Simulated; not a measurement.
**What a change does: single-point calculation on AlNO**

System: AlNO (slab, 3 atoms in the cell).
Method of the first run: DFT, PBE, dispersion d3bj, plane waves, PAW, PAW set soft_1, spin-polarised.

Text and figures count atoms from 1; the logs count them from 0 in places.

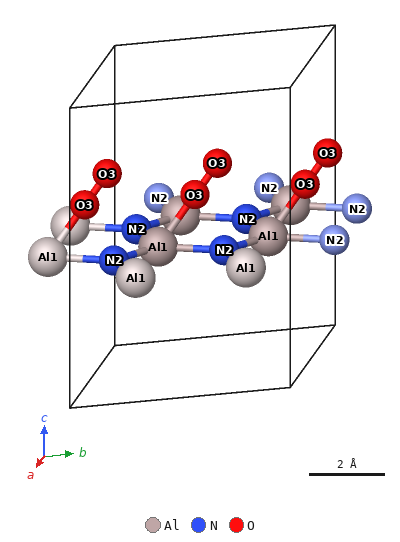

Fig. 1: The input geometry (ball-and-stick view of the 2 × 2 repeat of the cell, with the vacuum cut short, seen slightly off an axis; neighbours outside the cell are drawn fainter; atoms are numbered from 1 in the order of the input). An atom can appear more than once, as a periodic image.

**Input file, the first run**
```yaml
crystal:
  lattice:
    - [3.1210849957, 0.0, 0.0]
    - [-1.5605424979, 2.7029388937, 0.0]
    - [0.0, 0.0, 15.5]
  atoms:
    - { symbol: Al, position: [0.3333333333, 0.6666666667, 0.2580645161] }
    - { symbol: "N", position: [0.6666666667, 0.3333333333, 0.2580645161] }
    - { symbol: O, position: [0.3333333333, 1.0, 0.3455721499], spin: 2.0 }
basis:
  xc_grid: 2
kpoints:
  mp_grid: { grid: [9, 9, 1] }
hamiltonian:
  xc: pbe
  pseudopotentials: { kind: paw, paw: { folder: soft_1 } }
  dispersion: d3bj
scf:
  occupations: { method: gaussian, width: 0.05 }
output:
  forces: true
  eigenvalues: true
magnetization:
  spin_polarized: true
efield:
  axis: 3
  dipole_correction: true
  ramp_width: 0.04
```

Command:
```bash
dft run input.yaml --threads 1 --pin off --max-ram 3072MiB --backend cpu --events-out ev --progress --plain --runs-dir out
```

Hardware: 1 thread of Intel Xeon (Granite Rapids), 32 GiB of memory available, shared host.

**Output, shortened to warnings, some set-up lines, iterations and results (the first run)**
```
WARN: the starting moments were not kept: the SCF closed with an absolute magnetisation of 2.6e-6 μB, where they sum to 2 μB in size (1 site). That is at most 0.1 of that sum. Measured as dr2_m measures the in/out step, that magnetisation stands 3.8e-12 eV from none, at or under the dr2_threshold of 1.0e-7 eV: it is no larger than a step whose dr2_m would equal this threshold. The system may hold …
Basis set: ecut = 420 eV, 2523 PW (Γ), exchange–correlation on 48×48×216 points (8 copies of the dense FFT grid, shifted against one another)
Symmetry: 1 space group operations
k-points: 41 of 81 (time reversal used)
Initial density: superposition of atomic densities (neutral atoms: chi_scale 0, normalization atom)
[...]
SCF iter   1: F=—  HF=-1489.161312 eV  |F-HF|=—  |Δ(HF+E_count)|=         —  Δρ=7.38e-2 (↑4.91e-2 ↓7.38e-2)  dr2=8.91e0  dr2_m=2.59e0  M=0.000 μB ∫|m|=0.563 μB  β_m=0.30  …
SCF iter   2: F=—  HF=-1487.153459 eV  |F-HF|=—  |Δ(HF+E_count)|=    2.01e0  Δρ=3.99e-2 (↑3.99e-2 ↓3.92e-2)  dr2=1.13e0  dr2_m=1.42e0  M=0.000 μB ∫|m|=0.472 μB  β_m=0.30  …
SCF iter   3: F=—  HF=-1487.210643 eV  |F-HF|=—  |Δ(HF+E_count)|=   5.72e-2  Δρ=3.19e-2 (↑2.44e-2 ↓3.19e-2)  dr2=4.67e-1  dr2_m=7.83e-1  M=0.000 μB ∫|m|=0.391 μB  β_m=0.30  …
SCF iter   4: F=—  HF=-1487.293701 eV  |F-HF|=—  |Δ(HF+E_count)|=   8.31e-2  Δρ=2.21e-2 (↑2.21e-2 ↓1.97e-2)  dr2=1.45e-1  dr2_m=4.45e-1  M=0.000 μB ∫|m|=0.322 μB  β_m=0.30  …
SCF iter   5: F=—  HF=-1487.348176 eV  |F-HF|=—  |Δ(HF+E_count)|=   5.45e-2  Δρ=1.47e-2 (↑1.47e-2 ↓1.45e-2)  dr2=1.50e-2  dr2_m=2.53e-1  M=0.000 μB ∫|m|=0.264 μB  β_m=0.30  …
[... 12 lines ...]
SCF iter  18: F=—  HF=-1487.465169 eV  |F-HF|=—  |Δ(HF+E_count)|=   1.23e-9  Δρ=6.47e-7 (↑6.47e-7 ↓4.41e-7)  dr2=1.03e-10  dr2_m=3.09e-10  M=0.000 μB ∫|m|=0.000 μB  β_m=0.30  …
SCF iter  19: F=—  HF=-1487.465169 eV  |F-HF|=—  |Δ(HF+E_count)|=  4.14e-10  Δρ=2.64e-7 (↑2.28e-7 ↓2.64e-7)  dr2=5.14e-12  dr2_m=7.06e-11  M=0.000 μB ∫|m|=0.000 μB  β_m=0.30  …
SCF iter  20: F=—  HF=-1487.465169 eV  |F-HF|=—  |Δ(HF+E_count)|=  6.12e-11  Δρ=2.00e-7 (↑1.52e-7 ↓2.00e-7)  dr2=4.82e-12  dr2_m=3.56e-11  M=0.000 μB ∫|m|=0.000 μB  β_m=0.30  …
SCF iter  21: F=-1487.465169 eV  HF=-1487.465169 eV  |F-HF|=5.00e-12  |Δ(HF+E_count)|=  4.46e-11  Δρ=5.99e-8 (↑5.96e-8 ↓5.99e-8)  dr2=7.30e-13  dr2_m=4.00e-12  M=0.000 μB …
SCF 1 converged in 21 iterations: F = -1487.465169 eV  dr2 = 7.30e-13
WARN: the starting moments were not kept: the SCF closed with an absolute magnetisation of 2.6e-6 μB, where they sum to 2 μB in size (1 site). That is at most 0.1 of that sum. Measured as dr2_m measures the in/out step, that magnetisation stands 3.8e-12 eV from none, at or under the dr2_threshold …
this state was not tested for a lower state beside it, because the mixer in use, unlike msr1, does not test its closes by its own steps (another_mixer; see scf.mixing.algorithm and scf.lower_state_search)
SCF converged after 21 iterations
Magnetization: 0.0000 μB (7.0000 up, 7.0000 down)
Absolute magnetization: 0.0000 μB (∫|ρ↑−ρ↓|, with the PAW one-centre terms)
Spin contamination: 0.0000 ħ² per cell (⟨S²⟩ above its minimum at these occupations)
Per-site moments (μB) at R_I (Å): [(-5.2451663364394686e-8, 0.7051322133528869), (3.838116073513204e-8, 0.7051322133878802), (4.686495740069345e-7, 0.7051322133528869)]
Free energy (F): -1487.465169 eV
Harris-Foulkes:  -1487.465169 eV  (|F-HF|=5.00e-12)
Internal energy: -1487.465169 eV  (E = F + TS)
E sigma→0 (E₀):  -1487.465169 eV
Fermi energy:    -2.493799 eV
Dipole field:    D = -0.334258 V/Å  (p = -0.241542 e·Å, saw-weighted, corrected)
Work function:   Φ+ = 7.8181 eV   Φ− = 2.6371 eV
[...]
```

For the second run the input was changed thus:
```diff
-    - { symbol: O, position: [0.3333333333, 1.0, 0.3455721499], spin: 2.0 }
+    - { symbol: O, position: [0.3333333333, 0.8333333333, 0.3770875665], spin: 2.0 }
-  xc_grid: 2
+  ecutwfc: 420
+  initial_density: { chi_scale: 0.3 }
```

What does this change do to the results?

With the same functional and potentials, the second run lies 277.4 meV per atom higher (other lines of the input change too). The gap on the mesh goes from 1.29 to 0.31 eV. The net moment of the cell goes from 0.00 to 2.00 μB. The largest force goes from 3.220 to 2.258 eV/Å. The SCF takes 17 iterations against 21. On the same kind of shared host the second run took about 1.4 times as long. The two runs start from different initial densities, which also moves the count.

**Output, shortened to warnings, some set-up lines, iterations and results (the second run)**
```
Basis set: ecut = 420 eV, 2523 PW (Γ), exchange–correlation on 48×48×216 points (8 copies of the dense FFT grid, shifted against one another)
Symmetry: 1 space group operations
k-points: 41 of 81 (time reversal used)
Initial density: superposition of atomic densities (chi_scale 0.3, normalization cell, long waves kept whole (reshape's long-wave potential 7.03 eV rms))
[...]
SCF iter   1: F=—  HF=-1594.291934 eV  |F-HF|=—  |Δ(HF+E_count)|=         —  Δρ=2.17e-1 (↑2.17e-1 ↓1.53e-1)  dr2=8.11e2  dr2_m=1.58e0  M=0.870 μB ∫|m|=0.937 μB  β_m=0.30  …
SCF iter   2: F=—  HF=-1542.485948 eV  |F-HF|=—  |Δ(HF+E_count)|=    5.18e1  Δρ=1.90e-1 (↑1.90e-1 ↓1.09e-1)  dr2=5.08e2  dr2_m=2.32e0  M=0.018 μB ∫|m|=0.067 μB  β_m=0.30  …
SCF iter   3: F=—  HF=-1545.135886 eV  |F-HF|=—  |Δ(HF+E_count)|=    2.65e0  Δρ=1.67e-1 (↑1.56e-1 ↓1.67e-1)  dr2=5.49e2  dr2_m=8.09e-1  M=0.128 μB ∫|m|=0.207 μB  β_m=0.30  …
SCF iter   4: F=—  HF=-1501.571460 eV  |F-HF|=—  |Δ(HF+E_count)|=    4.36e1  Δρ=8.86e-2 (↑7.99e-2 ↓8.86e-2)  dr2=6.08e1  dr2_m=3.69e-1  M=0.000 μB ∫|m|=0.156 μB  β_m=0.30  …
SCF iter   5: F=—  HF=-1491.405704 eV  |F-HF|=—  |Δ(HF+E_count)|=    1.02e1  Δρ=5.59e-2 (↑4.19e-2 ↓5.59e-2)  dr2=1.94e1  dr2_m=2.62e-1  M=0.997 μB ∫|m|=1.002 μB  β_m=1.00  …
[... 8 lines ...]
SCF iter  14: F=—  HF=-1486.633087 eV  |F-HF|=—  |Δ(HF+E_count)|=   8.86e-6  Δρ=3.76e-5 (↑3.40e-5 ↓3.76e-5)  dr2=1.02e-6  dr2_m=1.22e-6  M=2.000 μB ∫|m|=2.043 μB  β_m=0.91  …
SCF iter  15: F=—  HF=-1486.633093 eV  |F-HF|=—  |Δ(HF+E_count)|=   6.01e-6  Δρ=1.86e-5 (↑8.43e-6 ↓1.86e-5)  dr2=4.46e-7  dr2_m=1.52e-7  M=2.000 μB ∫|m|=2.043 μB  β_m=0.95  …
SCF iter  16: F=—  HF=-1486.633093 eV  |F-HF|=—  |Δ(HF+E_count)|=   4.22e-7  Δρ=5.55e-6 (↑2.21e-6 ↓5.55e-6)  dr2=4.58e-8  dr2_m=1.25e-8  M=2.000 μB ∫|m|=2.043 μB  β_m=0.98  …
SCF iter  17: F=-1486.633093 eV  HF=-1486.633093 eV  |F-HF|=7.53e-9  |Δ(HF+E_count)|=   7.54e-9  Δρ=1.68e-6 (↑7.95e-7 ↓1.68e-6)  dr2=3.32e-9  dr2_m=8.89e-10  M=2.000 μB …
SCF 1 converged in 17 iterations: F = -1486.633093 eV  dr2 = 3.32e-9
SCF converged after 17 iterations
Magnetization: 2.0000 μB (8.0000 up, 6.0000 down)
Absolute magnetization: 2.0430 μB (∫|ρ↑−ρ↓|, with the PAW one-centre terms)
Spin contamination: 0.0072 ħ² per cell (⟨S²⟩ above its minimum at these occupations)
Per-site moments (μB) at R_I (Å): [(-0.00014621622497344857, 0.743308195676211), (0.33200982691876835, 0.743308195676211), (1.2766291495771678, 0.7906761528615454)]
Free energy (F): -1486.633093 eV
Harris-Foulkes:  -1486.633093 eV  (|F-HF|=7.53e-9)
Internal energy: -1486.633093 eV  (E = F + TS)
E sigma→0 (E₀):  -1486.633093 eV
Entropy (-TS):   -0.000000 eV (-0.000 meV/atom)
Fermi energy:    -3.804621 eV
Dipole field:    D = -0.248647 V/Å  (p = -0.179678 e·Å, saw-weighted, corrected)
Work function:   Φ+ = 8.5214 eV   Φ− = 4.6674 eV
Levels:          The Fermi level and band energies are counted from a zero that moves with the ramp; work functions are not
--- Per-component energies (eV) ---
  E_band       = -136.959228
  E_kinetic    = 316.538060
  E_local      = -3842.672733  (includes V_loc(G=0)·N_el)
  E_nonlocal   = 99.281623
  E_hartree    = 1774.694660
  E_xc         = -166.951929
  E_vxc        = -193.121666  (∫ρ·V_xc dr)
  E_paw        = -759.469217  (= ΣΔE_a)
  E_vpaw       = -65.960918  (= ΣTr[D̂ρ^β])
  E_aug_tail   = 0.001589  (compensation charges beyond the density's cutoff)
  E_efield     = 0.022338  (sawtooth field / dipole correction)
  E_vefield    = -0.414042  (∫n·V_field dr)
  E_ewald      = 1092.217214
  E_disp       = -0.294699  (pairwise vdW)
  E_smearing   = -0.000000  (= −TS)
  E_closure    = 0.000000  (closes the sum)
  Σ components = -1486.633093   (vs F -1486.633093, Δ=0.00e0)
--- Forces (eV/Å), atoms counted from 1 ---
  atom   1  Al     0.04541266    -0.02944556     2.22025968
  atom   2  N     -0.11293089     0.30197396    -2.23517035
  atom   3  O      0.06750126    -0.27242348     0.01492127
  max |Σ_I F_I| component: 1.05e-4 eV/Å
```

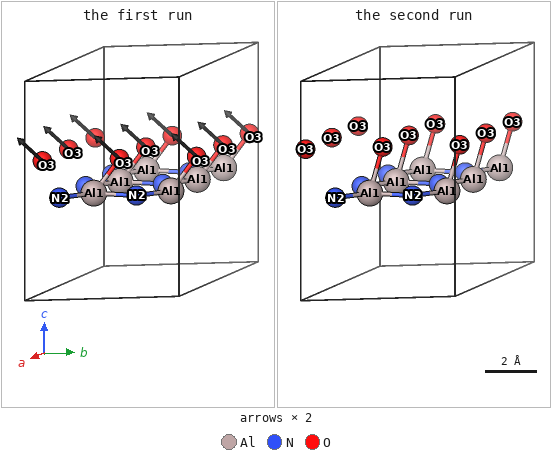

Fig. 2: The two input geometries at one scale (ball-and-stick view of the 3 × 2 repeat of the cell, with the vacuum cut short, seen slightly off an axis). The black arrows on the first give the shifts of the atoms relative to the cell, magnified 2 times. O3 moves most: 0.71 Å. N and Al stay in place. The cell doesn't change. Among the contacts that change: Al1–O3 1.709 → 1.917 Å.

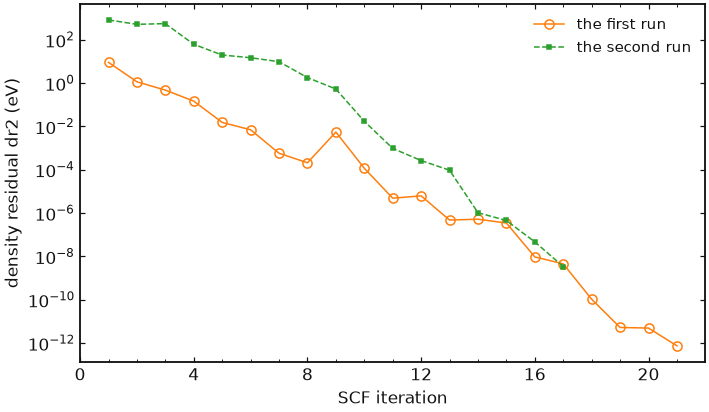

Fig. 3: Convergence of the two runs: density residual dr2 against the SCF iteration. The first run takes 21 iterations in all, and the second run takes 17.

**The two runs side by side**

| quantity | the first run | the second run |
| --- | --- | --- |
| outcome | converged | converged |
| free energy per atom (eV) | −495.8217 | −495.5444 |
| gap on the mesh (eV) | 1.29 | 0.31 |
| net moment of the cell (μB) | 0.00 | 2.00 |
| absolute moment of the cell (μB) | 0.00 | 2.04 |
| largest force (eV/Å) | 3.220 | 2.258 |
| SCF iterations | 21 | 17 |
| irreducible k-points | 41 | 41 |
| plane waves at Γ | 2523 | 2523 |
| wall time (shared host) | 20 s | 29 s |

For the first run: Warnings: some starting moments were not kept; the state was not tested for a lower one.
